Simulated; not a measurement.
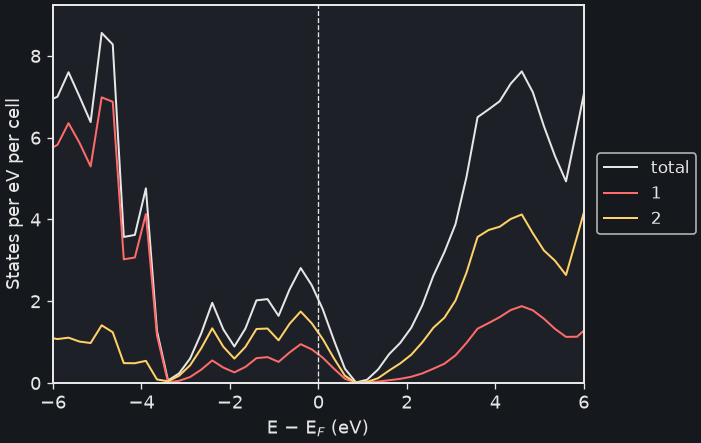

Density of states. Energies are counted from the Fermi level. The partial curves are projected on Löwdin-orthogonalised atomic shells.

The material is Al$_{9}$N$_{7}$ (defect cell), 16 atoms in the cell, cell charge −1 e; a = 5.55 Å, b = 5.57 Å, c = 5.57 Å, α = 59.75°, β = 60.25°, γ = 60.03°.

Method: DFT with PBE, PAW plane waves, no spin polarisation, 4×4×4 k mesh, 420 eV cutoff, Fermi-Dirac smearing of 0.1 eV.

Assign each number in the legend. The candidates: Al, N.

Answer. 1 is N; 2 is Al.

What is the density of states at the Fermi level?

Answer. It is a metal. The density of states at the Fermi level is about 2.1 per eV and cell (mean within 0.25 eV), or 0.13 per atom.

The electron count is odd and the run has no spin polarisation, so a magnetic state may lie lower. The atoms aren't at rest in this cell (largest force 9.0 eV/Å), so the relaxed material can differ. The cell carries a charge of -1 e on a uniform background.

Cost: the run behind this (16 atoms in its input) took 8.6 s of wall time on one thread (processor not recorded). The program was a development build.
